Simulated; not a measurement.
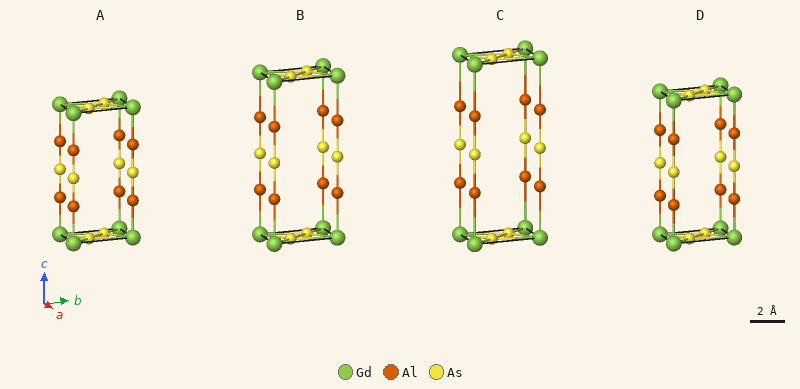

4 geometries from one relaxation of solid GdAl₂As₃ (a generated structure, set up in P6/mmm) (coarse preliminary run), in shuffled order. The picture is a ball-and-stick view of the cell of the calculation, seen slightly off an axis.

Theory: DFT PBE, scalar-relativistic, plane waves, PAW. Settings: plane-wave cutoff 420 eV; k-point mesh 6 × 6 × 2; occupations gaussian; smearing width 0.1 eV; collinear spin; cell and atoms relaxed; force threshold 0.04 eV/Å; at most 70 steps.

### Order the frames from highest to lowest energy.

A, D, B, C. They are steps 0, 2, 5, 13, at +2564 meV per atom, +893 meV per atom, +180 meV per atom relative to the last. Over 11 accepted moves (13 points after the start) the energy falls by 2564 meV per atom. The largest force component goes from 19 to 0.0051 eV/Å. Pressure: 51.44 GPa at the start and 0.01 GPa at the end. At 2 points the geometry stayed and the basis and grid were re-selected for the new cell (energy shift of 84.3 meV per atom at most each time). The largest moves relative to the cell, 0.018 Å, are those of Al atoms. As and Gd stay in place. Cell: a = b 4.609 → 5.061 Å (+9.8 %), c 7.798 → 10.762 Å (+38.0 %). Volume +66.4 %. Some distances before and after: Al–Gd 2.220 → 3.083 Å, Al–As 1.679 → 2.298 Å, As–Gd 2.661 → 2.922 Å, As–As 2.661 → 2.922 Å. The space group stays P6/mmm (No. 191). The run may lie on a higher electronic state than the lowest, so the end point isn't shown to be the ground-state structure. The run took 7.1 min on 1 thread of Arm Neoverse V2, with other jobs on the host, peak memory 0.99 GiB.

Limits of the set-up: the k-point mesh is coarse for a cell with partly filled bands.
